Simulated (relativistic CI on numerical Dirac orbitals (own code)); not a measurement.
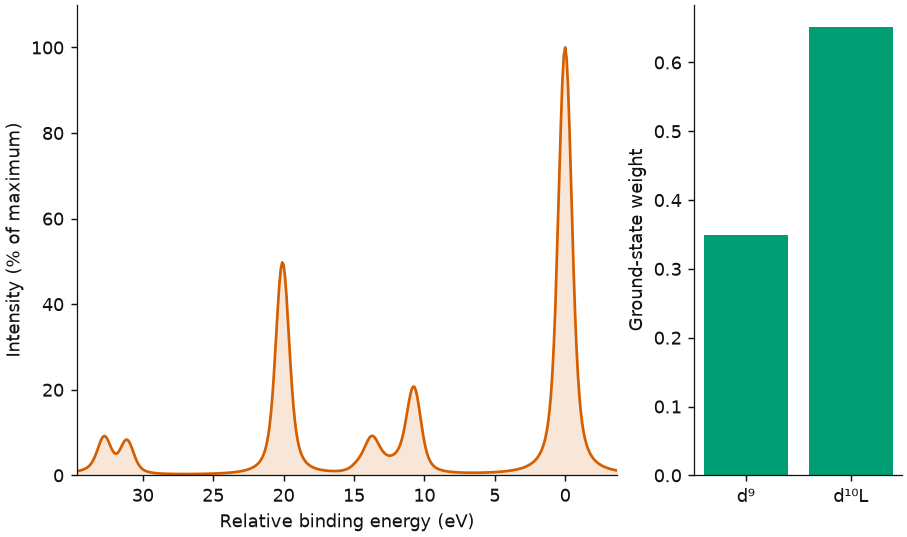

2p photoemission of nominal Cu²⁺ (d⁹) with Δ = −1.4, U_dd = 8.4, U_pd = 10.8, 10Dq = 1.35 (ligand 0.3), V(eg) = 1.2, V(t2g) = −0.62 eV, final-state hopping scaled by 1. Charge-transfer multiplet model of a cubic metal–ligand cluster, up to 1 ligand hole (L), atomic integrals computed for Dirac–Coulomb–Breit ions and scaled by 0.9, 300 K, Voigt broadening (Lorentzian 0.6 eV, Gaussian 0.8 eV). Energies are counted from the highest peak in the lower part of the range.

Question: What does the figure show?

Answer: The main maxima lie at 0.0 eV (100), 10.8 eV (21), 13.7 eV (9), 20.1 eV (50), 31.2 eV (8) and 32.7 eV (9), heights in % of the largest. The features below about 16 eV belong to the 2p₃/₂ hole, those above mostly to the 2p₁/₂ hole. The ground state is 35 % d⁹ and 65 % d¹⁰L, with 9.65 d electrons and S = 0.50.
